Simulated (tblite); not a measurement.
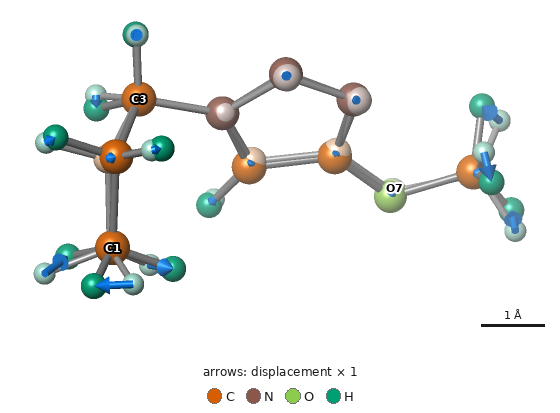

A relaxation of C6H11N3O. The starting structure is drawn faded, the final one solid; blue arrows show the displacements, at their true length. The two geometries are superimposed by the best rigid fit.

The picture is a ball-and-stick view, seen at a tilt.

Theory: tblite 0.8.0, GFN2-xTB geometry optimisation, gas phase. 

### What happened in the run?

Over 104 geometry steps the energy falls by 62.8 kJ/mol. An H atom moves most after the best rigid fit: 0.78 Å. By element the largest moves are H 0.78 Å, C 0.17 Å, N 0.13 Å, O 0.11 Å. Near-neighbour distances that change, for instance: C–O 1.405 → 1.343 Å, C–H 1.138 → 1.093 Å, N–N 1.330 → 1.288 Å, C–C 1.494 → 1.533 Å. Among the angles between lasting bonds that change: H–C–H 102.0° → 108.4°, C–C–H 113.6° → 108.0°, C–C–H 116.3° → 110.8°. Among other motions, torsion angles change about C–C by about 45°, C–O by about 35°. The run took 0.72 s on 1 thread of Arm Neoverse V2, on a shared host.
